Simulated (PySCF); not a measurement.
# Run report: C7H14O, NMR shielding calculation

System: C7H14O, SMILES CCOCC1(C)CC1.
Method: GIAO PBE0/pcSseg-1 NMR shielding, non-relativistic, gas phase (PySCF 2.14.0).

The geometry comes from this level: GFN2-xTB. Figures and captions count atoms from 1; the log counts them from 0 in places.

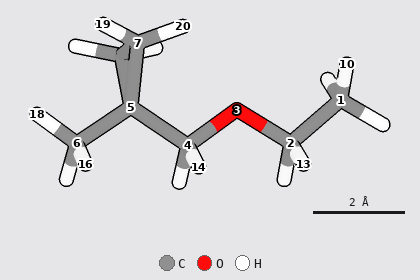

Figure 1. The structure (stick view, seen at a tilt; atoms are numbered from 1 in the order of the input).

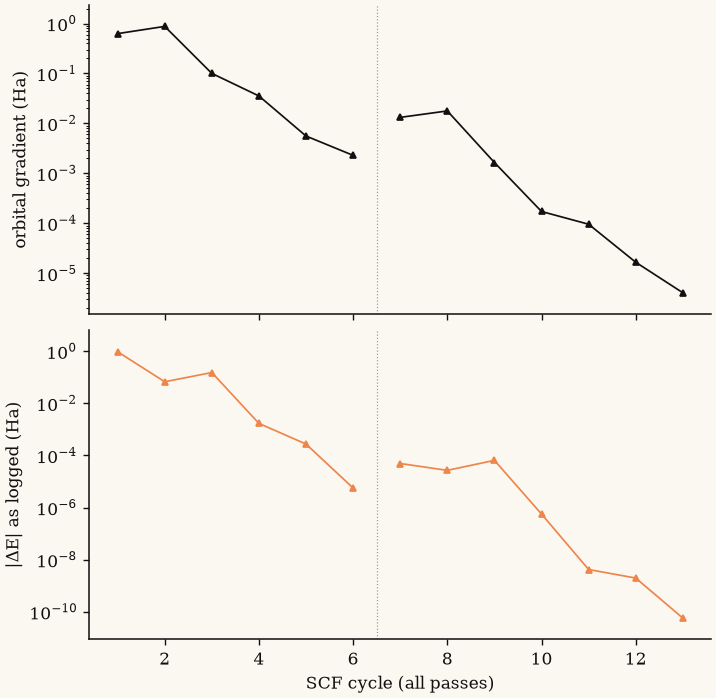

Figure 2. Convergence of the self-consistent field: orbital gradient and size of the energy change against the SCF cycle. The dotted line marks the change from a coarse to the final integration grid. The first 6 cycles use a coarse grid, the final grid takes over at cycle 7, and the field converges after 13 cycles in all.

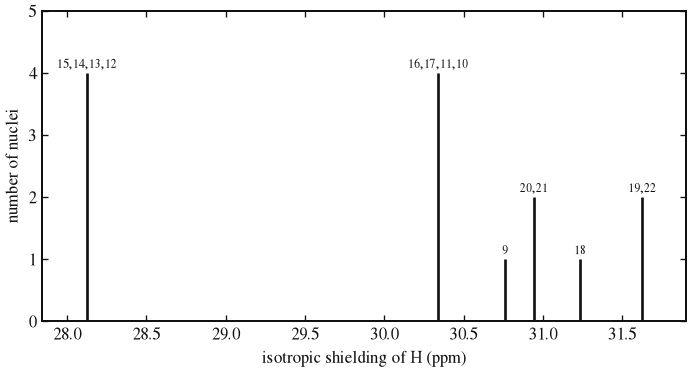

Figure 3. Isotropic shieldings of the hydrogen nuclei in this fixed geometry, labelled by atom number; shielding grows to the right, so chemical shift grows to the left. The least shielded is H15 (28.1 ppm), the most shielded H22 (31.6 ppm).

These pictures come from the run below.

The input
```
{"job": {"xc": "PBE0", "basis": "pcSseg-1", "kind": "nmr", "pop": false}, "charge": 0, "multiplicity": 1}
C      3.148549     1.189279    -0.025395
C      2.301187    -0.059659     0.156011
O      0.946317     0.289264     0.005137
C      0.073103    -0.801075     0.154482
C     -1.369833    -0.360630    -0.018113
C     -2.350732    -1.500852     0.133929
C     -1.761093     1.003156     0.466732
C     -1.669053     0.727267    -1.005499
H      4.201160     0.944974     0.087490
H      2.871310     1.933345     0.716102
H      2.981319     1.607731    -1.013966
H      2.578049    -0.822497    -0.590718
H      2.467966    -0.494157     1.155809
H      0.203354    -1.253307     1.154210
H      0.312438    -1.579667    -0.592126
H     -2.266791    -1.949556     1.123091
H     -2.157346    -2.274473    -0.608339
H     -3.368837    -1.144229     0.002638
H     -2.738375     1.127464     0.908991
H     -0.991388     1.616821     0.906072
H     -0.838638     1.158623    -1.540642
H     -2.583079     0.661564    -1.576744
```

The first line tells a small driver script what to run in PySCF; the rest is the geometry in Å.

Launch command:
```bash
OMP_NUM_THREADS=1 python <driver script> task.json out
```

Output
```
coarse grid: 17368 points
cycle   1  E = -349.7535701630  dE =  9.594e-01  |g| = 6.282e-01  |ddm| = 3.947e+00
cycle   2  E = -349.6861142545  dE =  6.746e-02  |g| = 8.763e-01  |ddm| = 1.411e+00
cycle   3  E = -349.8387744631  dE = -1.527e-01  |g| = 1.003e-01  |ddm| = 9.189e-01
cycle   4  E = -349.8404741565  dE = -1.700e-03  |g| = 3.544e-02  |ddm| = 9.150e-02
cycle   5  E = -349.8407478999  dE = -2.737e-04  |g| = 5.584e-03  |ddm| = 3.302e-02
cycle   6  E = -349.8407535297  dE = -5.630e-06  |g| = 2.289e-03  |ddm| = 7.169e-03
final grid: 164872 points
cycle   7  E = -349.9008628859  dE = -4.917e-05  |g| = 1.320e-02  |ddm| = 3.646e-02
cycle   8  E = -349.9008360559  dE =  2.683e-05  |g| = 1.777e-02  |ddm| = 2.440e-02
cycle   9  E = -349.9009010074  dE = -6.495e-05  |g| = 1.646e-03  |ddm| = 1.398e-02
cycle  10  E = -349.9009015727  dE = -5.654e-07  |g| = 1.720e-04  |ddm| = 1.653e-03
cycle  11  E = -349.9009015769  dE = -4.192e-09  |g| = 9.560e-05  |ddm| = 2.615e-04
cycle  12  E = -349.9009015789  dE = -1.972e-09  |g| = 1.657e-05  |ddm| = 8.780e-05
cycle  13  E = -349.9009015790  dE = -5.730e-11  |g| = 4.056e-06  |ddm| = 1.479e-05
converged SCF energy = -349.9009015790

GIAO shielding tensors (ppm)
atom      isotropic    diamagn.    paramagn.     s11        s22        s33       span
  0 C      169.074     246.568     -77.494    153.373    167.755    186.094     32.721
  1 C      116.234     243.821    -127.588     84.473     96.539    167.689     83.217
  2 O      287.279     401.944    -114.665    244.659    300.388    316.791     72.132
  3 C      109.230     245.069    -135.839     80.326     94.508    152.856     72.530
  4 C      169.456     252.809     -83.353    143.924    152.652    211.793     67.869
  5 C      163.615     243.595     -79.979    144.080    155.534    191.231     47.151
  6 C      175.857     252.893     -77.036    150.562    175.325    201.684     51.122
  7 C      175.845     252.892     -77.048    150.532    175.320    201.682     51.150
  8 H       30.759      26.384       4.375     26.617     27.669     37.992     11.374
  9 H       30.341      29.686       0.655     26.308     29.145     35.571      9.263
 10 H       30.341      29.684       0.657     26.309     29.140     35.573      9.264
 11 H       28.144      30.633      -2.489     23.740     27.574     33.119      9.379
 12 H       28.144      30.635      -2.491     23.740     27.572     33.121      9.381
 13 H       28.103      32.940      -4.837     23.987     28.809     31.513      7.526
 14 H       28.102      32.940      -4.838     23.987     28.805     31.514      7.527
 15 H       30.332      29.281       1.052     25.854     27.552     37.591     11.737
 16 H       30.333      29.281       1.051     25.855     27.553     37.589     11.734
 17 H       31.233      29.829       1.403     26.188     28.902     38.609     12.421
 18 H       31.623      32.738      -1.115     25.579     28.339     40.952     15.373
 19 H       30.942      33.442      -2.501     23.792     29.896     39.137     15.345
 20 H       30.942      33.442      -2.500     23.794     29.895     39.136     15.342
 21 H       31.625      32.741      -1.116     25.580     28.342     40.953     15.373
```

Key numbers

- outcome: converged
- total energy: −349.900902 hartree
- HOMO: −7.23 eV
- LUMO: 1.54 eV
- dipole moment: 1.29 D
- isotropic shielding, C: 109.2 to 175.9 ppm
- isotropic shielding, O: 287.3 ppm
- isotropic shielding, H: 28.1 to 31.6 ppm
- hardware: 1 CPU thread, shared host
- wall time: 17 s
- peak memory: 0.95 GiB

Hardware: one thread of AMD EPYC 9B45. The machine was shared with other jobs.
